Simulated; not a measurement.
```xyz
10

O    -1.3884   -0.4630    2.1851
Si    0.3382   -0.5807    1.7758
N     0.0981   -0.6317   -0.2287
C     0.3785    0.3501   -1.0068
S     0.6034    0.2096   -2.7930
H    -1.7582   -1.2136    2.6760
H     0.6216    0.9434    1.6065
H    -0.1045   -1.5450   -0.6324
H     0.5427    1.3262   -0.5596
H     0.7517    1.5537   -3.0200
```

These are results of RKS PBE0/6-31G, not measurements.

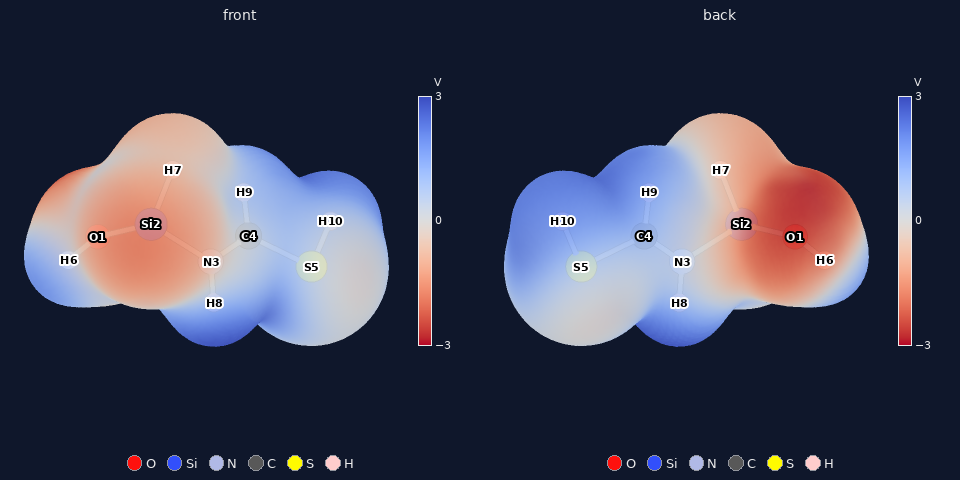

CH5NOSSi. The molecular electrostatic potential painted on the density surface at 0.002 e/bohr³, seen from the front and from behind; red is negative and blue positive.

> Describe the electrostatic potential map.

The most negative region (about −2.7 V) lies over O1, the most positive (about +2.7 V) over H8. O1 is a likely acceptor of a hydrogen bond.

Time and hardware: the PBE0/6-31G relaxation behind this (10 atoms in its input) took 2.5 min of wall time on one thread of Intel Xeon at 2.7 GHz, with a peak memory of 0.2 GiB. The host was shared with other jobs. The program was a development build.
